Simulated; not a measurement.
## Run report: CH4OZn (charge +1), single-point calculation

The run: single-point calculation of CH4OZn, charge +1, multiplicity 2. Method and program: HF/STO-3G, UHF.

The geometry is that of the parent species in another charge or spin state. The geometry comes from this level: PBE0-D4/def2-TZVP.

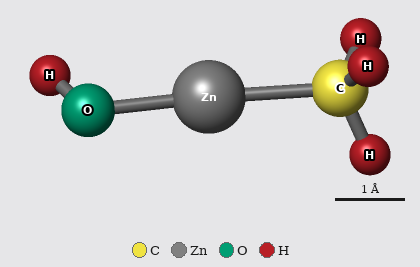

The input geometry (ball-and-stick view, seen at a tilt). Sticks mark near contacts. Bond lengths as drawn: C–H 1.09 Å, C–Zn 1.92 Å, H–O 0.96 Å and O–Zn 1.78 Å.

Input:
```yaml
crystal:
  periodic: [false, false, false]
  atoms:
    - {symbol: C, position_ang: [-0.984000, 0.656300, -0.330100]}
    - {symbol: Zn, position_ang: [0.573500, -0.400800, 0.047300]}
    - {symbol: O, position_ang: [2.028700, -1.399800, 0.276400]}
    - {symbol: H, position_ang: [-1.755800, 0.047700, -0.805700]}
    - {symbol: H, position_ang: [-0.734800, 1.481900, -0.999900]}
    - {symbol: H, position_ang: [-1.397000, 1.075000, 0.590000]}
    - {symbol: H, position_ang: [2.330400, -1.528500, 1.176300]}
basis:
  gaussian:
    orbitals: STO-3G
total_charge: 1
magnetization:
  spin_polarized: true
  initial_magnetization: 1
hamiltonian:
  xc: hf
accuracy: high
output:
  orbitals: {seedname: orbitals}
```

Command:
```bash
dft run job.yaml --threads 1 --pin off --max-ram 3480MiB --events-out events.jsonl --progress --plain --runs-dir runs
```

What the program printed:
```
Functional definition: HF
  name "HF"
  exchange = exact_x
  correlation = 0
515 factors; integrals over basis functions are off by at most 4.8e-9 eV
mean field evaluation 1: about -50274.8952 eV, gradient 2.5e2 eV
mean field evaluation 2: about -50278.4985 eV, gradient 2.5e2 eV
mean field evaluation 4: about -50685.5272 eV, gradient 8.9e1 eV
mean field evaluation 8: about -50894.0359 eV, gradient 3.7e1 eV
mean field evaluation 16: about -50908.0086 eV, gradient 1.6e-1 eV
mean field evaluation 32: about -50908.2511 eV, gradient 3.0e-3 eV
mean field evaluation 64: about -50908.2512 eV, gradient 2.2e-4 eV
mean field evaluation 96: about -50908.1024 eV, gradient 2.9e-1 eV
mean field evaluation 128: about -50908.0037 eV, gradient 2.5e-1 eV
mean field evaluation 160: about -50908.0832 eV, gradient 3.5e-1 eV
mean field evaluation 192: about -50760.5484 eV, gradient 1.2e2 eV
mean field evaluation 224: about -50789.3880 eV, gradient 2.1e1 eV
mean field evaluation 256: about -50908.0132 eV, gradient 2.7e-2 eV
mean field evaluation 288: about -50751.0656 eV, gradient 1.5e2 eV
mean field evaluation 320: about -50792.5082 eV, gradient 7.3e1 eV
mean field evaluation 352: about -50798.6270 eV, gradient 9.7e1 eV
mean field -50908.25128843 eV, -1870.8437279977 hartree, gradient 5.8e-8 eV, S^2 0.964624; 3 other end points of the search recorded, 0 dependent functions left out
reference -50908.25128843 eV, -1870.8437279977 hartree; 24, 23 occupied and 8, 9 virtual orbitals, 515 factors
Total energy: -50908.25128843 eV, -1870.8437279977 hartree
```

Summary:

| quantity | value |
| --- | --- |
| outcome | converged |
| total energy | −1870.843728 hartree |
| basis functions | 32 |
| ⟨S²⟩ | 0.965 |
| SCF solution under orbital rotations | stable |
| HOMO (either spin) | −14.57 eV |
| LUMO (either spin) | −1.77 eV |
| hardware | 1 thread of Arm Neoverse V2, 24 GiB of memory available, shared host |
| wall time | 3 s |
| peak memory | 0.11 GiB |

Notes:

⟨S²⟩ is 0.96 against 0.75 for a pure state: the solution is spin-contaminated.
